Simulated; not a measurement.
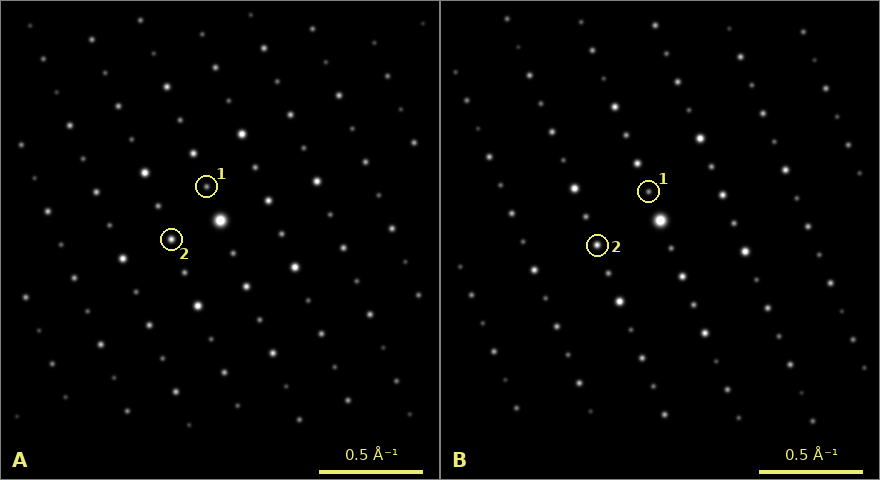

Kinematic electron diffraction patterns (120 kV, B = 0.5 Å², same scale) along [100] of the run's own cell, for the start and the end of one relaxation of Li4GePb with the program, DFT PBE, scalar-relativistic, plane waves, PAW. k mesh 8×8×10. The start is a generated model structure, and the relaxation ends in the nearest stationary point of its symmetry, not necessarily the ground state. Spot 1 is 0 -1 0 and spot 2 is 0 0 -1 in both.

Start structure:

```
Li Ge Pb
1.0
     5.73000    0.00000    0.00000
     0.00000    5.73000    0.00000
     0.00000    0.00000    3.92883
Li Ge Pb
4 1 1
Cartesian
  4.3771 1.3529 1.9644
  4.3771 4.3771 1.9644
  1.3529 4.3771 1.9644
  1.3529 1.3529 1.9644
  0.0000 0.0000 0.0000
  2.8650 2.8650 0.0000
```

### Which pattern belongs to the start structure, and which to the relaxed one?

A is the start: its cell gives d(1) = 5.730 Å, d(2) = 3.929 Å and an angle of 90.0°. B is the relaxed structure, with d(1) = 6.746 Å (+17.7 %), d(2) = 3.037 Å (-22.7 %) and 90.0°.

### Name reflections whose intensity changes strongly on relaxation.

0 6 0 goes from 6.4 to 12 % of the strongest spot; 0 0 2 goes from 72 to 43 % of the strongest spot.

### What did the relaxation do to the structure and the energy?

The volume changed by +7.1 % to 23.03 Å³ an atom; with the mean shift removed, the atoms moved by up to 0.08 Å relative to the cell; the space group stayed P4/mmm (No. 123); the free energy fell by 150 meV an atom. Relaxed cell: a = 6.746 Å, b = 6.746 Å, c = 3.037 Å, α = 90.00°, β = 90.00°, γ = 90.00°.

Timing: the PBE cell relaxation behind this (6 atoms in its input) needed 4 min (wall time) on one thread of Arm Neoverse V2, with a peak memory of 0.57 GiB. Command: `dft run input.yaml --threads 1 --pin off --max-ram 2560MiB --backend cpu --events-out ev --progress --plain --runs-dir out`. The host was shared with other jobs. The program was a development build.
